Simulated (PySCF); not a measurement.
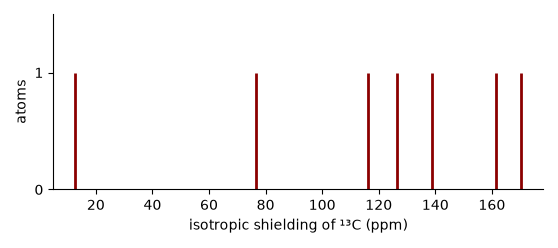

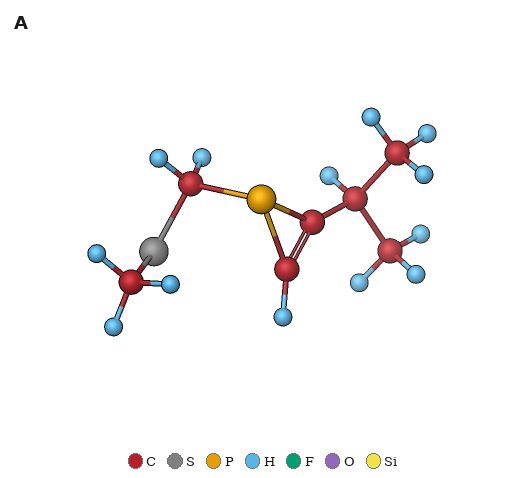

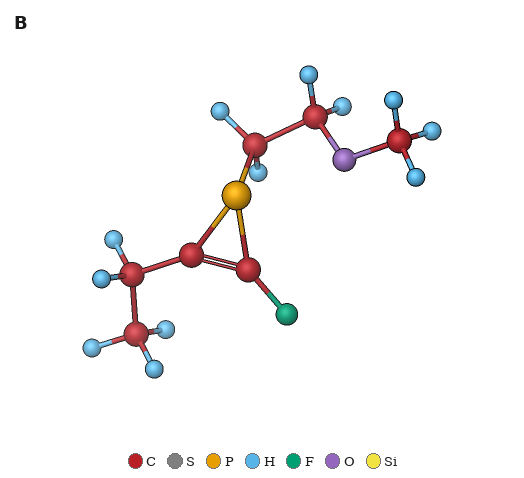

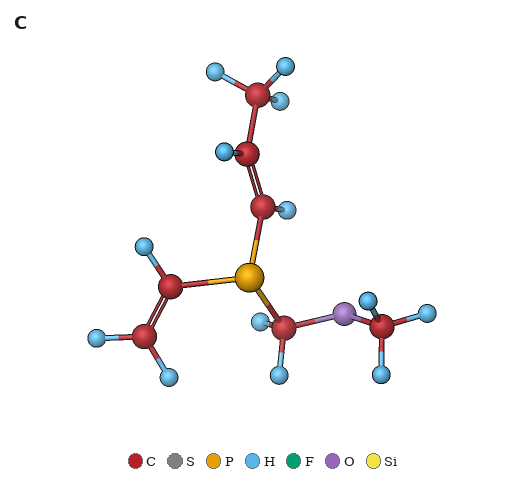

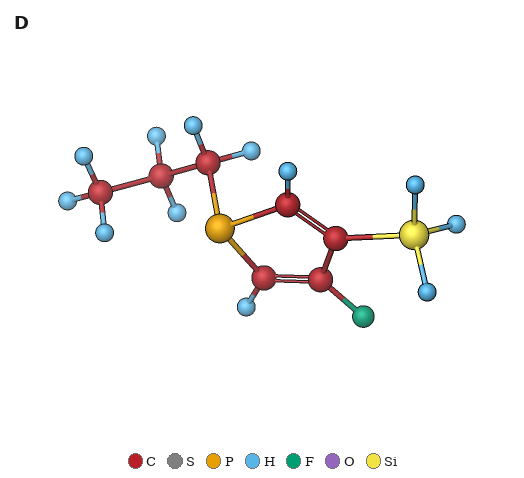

The sticks are computed shieldings of one of the molecules, for one fixed geometry (GFN2-xTB) with near-equal lines merged to their mean. Low shielding means a high chemical shift. Method: GIAO PBE0/pcSseg-1 NMR shielding, non-relativistic, gas phase (PySCF 2.14.0).

Question: Match the spectrum to a structure.

Answer: B, `CCC1=C(F)P1CCOC`. Its 7 C atoms give lines at 12.8, 76.6, 116.3, 126.5, 139.0, 161.5, 170.3 ppm.

The geometry is semi-empirical. Around P, Si such bond lengths and angles can be off by a tenth of an ångström or more and by several degrees, and values that hang on the shape move with them.

Cost: 4 timed runs behind this (PBE0/pcSseg-1 NMR shielding; inputs of 22 atoms) needed 2.1 to 4.1 min of wall time each, on one thread (processor not recorded).
